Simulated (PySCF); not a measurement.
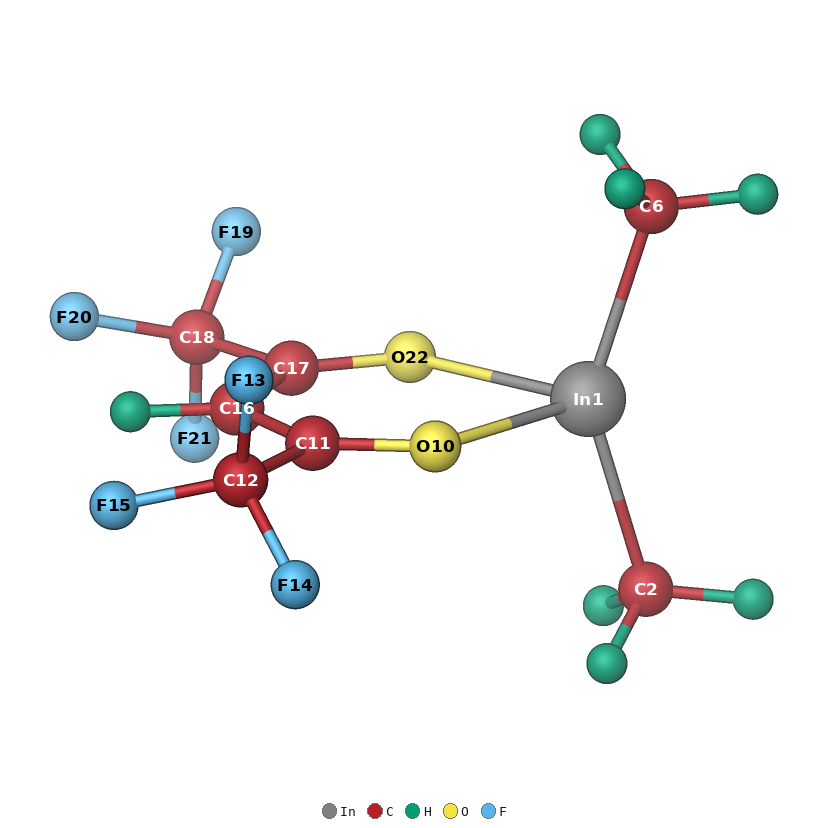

Distant atoms are faded towards the background colour. Computed geometry: PBE0-D3(BJ)/def2-SVP optimisation. No frequency run is at hand to confirm it as a minimum.

Q: How is the 6-membered ring In1–O10–C11–C16–C17–O22 puckered?

A: It is planar. The Cremer–Pople amplitude Q is 0.02 Å.

Q: Give the torsion angles round the ring, beginning with the bond from its second to its third atom.

A: 0°, 0°, 0°, 1°, −2°, 1°.

Time and hardware: the PBE0-D3(BJ)/def2-SVP geometry optimisation behind this (23 atoms in its input) took 7.3 min (wall time) on 2 threads of AMD EPYC 9R45, with a peak memory of 2.2 GiB. The host was shared, so the time is rough.
